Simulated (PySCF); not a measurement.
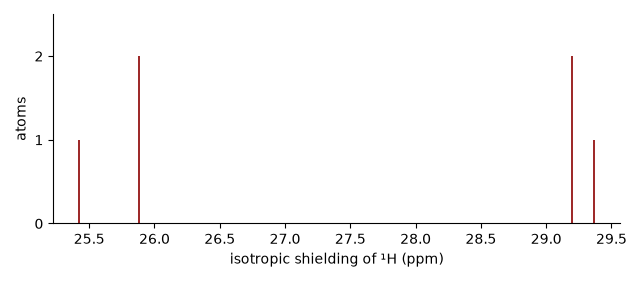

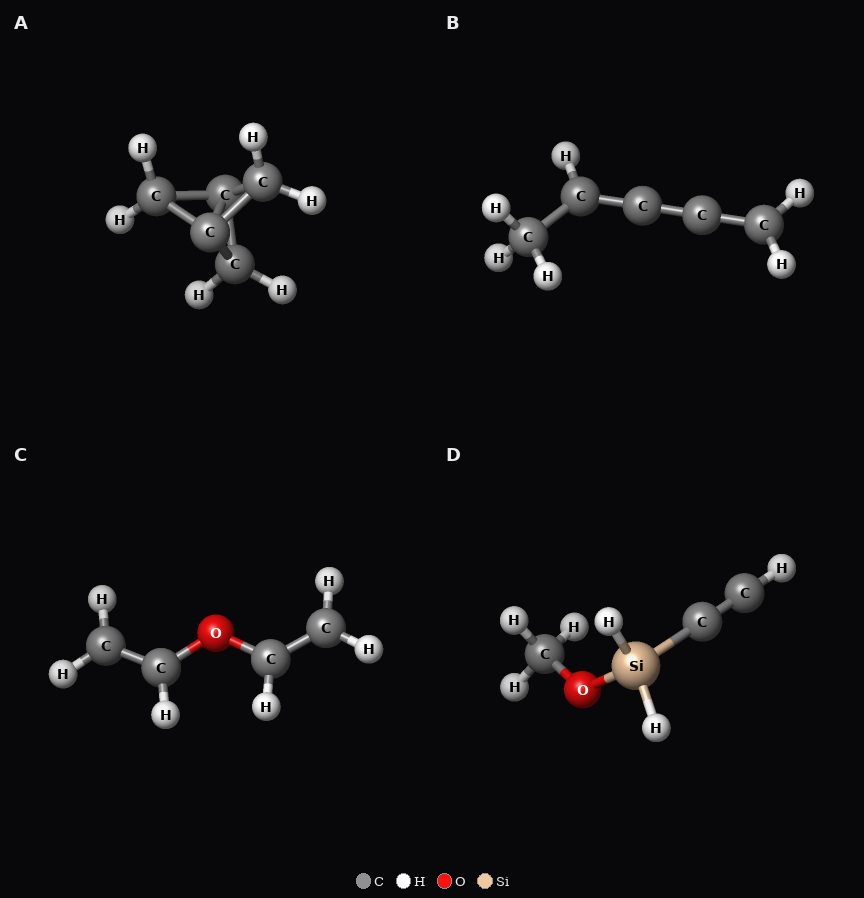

The sticks are computed shieldings of one of the molecules, for one fixed geometry (PBE0-D3(BJ)/def2-SVP) with near-equal lines merged to their mean. Low shielding means a high chemical shift. Method: GIAO PBE0/pcSseg-1 NMR shielding, non-relativistic, gas phase (PySCF 2.14.0).

Match the spectrum to a structure.

Answer. B, `C=C=C=CC`. Its 6 H atoms give lines at 25.42, 25.89 (2 atoms), 29.20 (2 atoms), 29.37 ppm.

Cost: 4 timed runs behind this (PBE0/pcSseg-1 NMR shielding; inputs of 11 atoms) took 6.3 to 8.9 s of wall time each, on one thread (processor not recorded).
